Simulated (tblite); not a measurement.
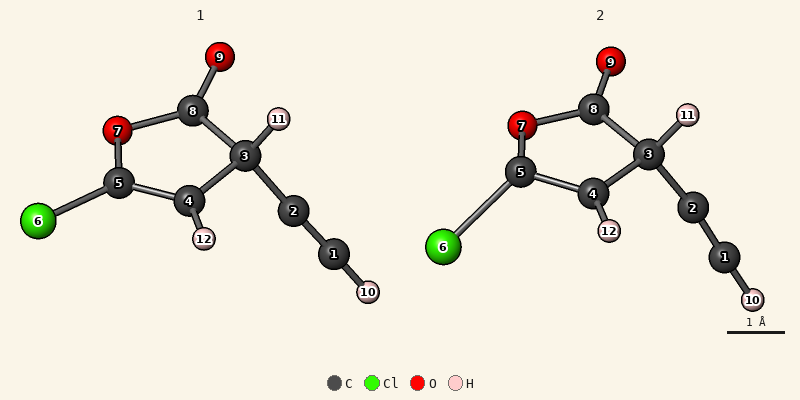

Two geometries of C6H3ClO2 (charge −1, multiplicity 2), drawn at one scale. One is the start of a relaxation, the other its converged end. A ball-and-stick model, seen at a tilt.

Level of theory: tblite, GFN2-xTB geometry optimisation, gas phase. 

Q: Which one is relaxed?

A: Structure 2 is the relaxed one. The energy falls by 10.3 kcal/mol in 64 geometry steps. The largest move after the best rigid fit is that of Cl6, 0.82 Å. Largest moves by element: Cl 0.82 Å, H 0.30 Å, C 0.30 Å, O 0.19 Å. Among the contacts that change: C5–Cl6 1.714 → 1.913 Å, O7–C8 1.403 → 1.329 Å, C8–O9 1.257 → 1.218 Å, C4–C5 1.346 → 1.376 Å. Bond angles that change, for instance: Cl6–C5–O7 122.7° → 108.6°, O7–C8–O9 131.5° → 123.4°, C3–C8–O9 118.9° → 126.3°. Cost: 0.47 s on 1 thread of Arm Neoverse V1, with other jobs on the host.
